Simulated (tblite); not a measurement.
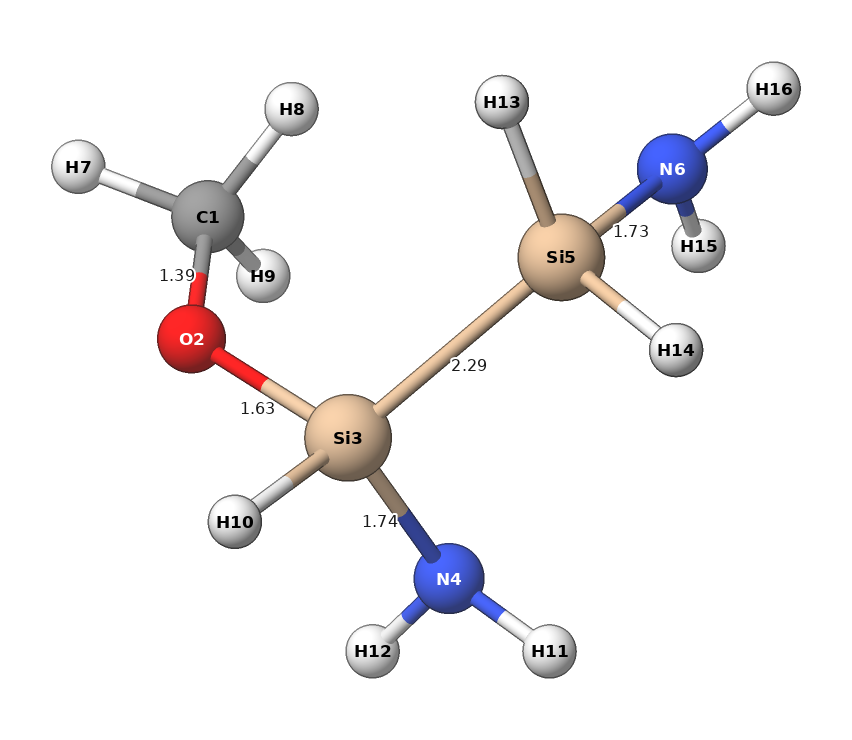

The numbers beside the sticks are distances in Å. Sticks don't show bond order. Computed geometry: GFN2-xTB optimisation. A GFN2-xTB frequency run at this geometry shows a minimum.

**Which of the marked bonds are single, double, triple or aromatic?**

C1–O2 single; O2–Si3 single; Si3–N4 single; Si3–Si5 single; Si5–N6 single.

**Write the SMILES.**

CO[Si@@H](N)[SiH2]N

Timing: the GFN2-xTB harmonic vibrations run behind this (16 atoms in its input) needed 0.4 s of wall time on one thread of Arm Neoverse V2, with a peak memory of 0.18 GiB. The host was shared with other jobs, which can slow a run.
